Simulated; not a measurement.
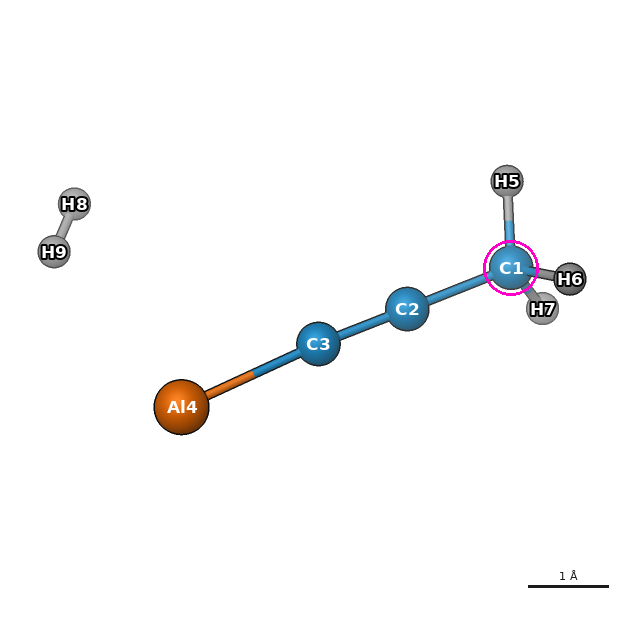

Orthographic view. Atoms fade into the background with distance from the viewer. The geometry was computed by an optimisation with PBE-D4/def2-SVP. No frequency run is at hand to confirm it as a minimum.

### Which atoms are bonded to the circled atom?

The circled atom is C1; it is bonded to C2, H5, H6, H7.

### Of C1 and H6, which is nearer the viewer?

H6; the bond to C1 points away from the viewer, so it looks shorter than its 1.11 Å.

### What is the shortest path along bonds from the circled atom to Al4?

C1–C2–C3–Al4, 3 bonds; through space the two are 4.66 Å apart.

Cost: a run of the calculation behind this (9 atoms in its input) took 19 s on 2 threads of Intel Xeon Platinum 8488C. The host was shared, so the time is rough. The program was a development build.
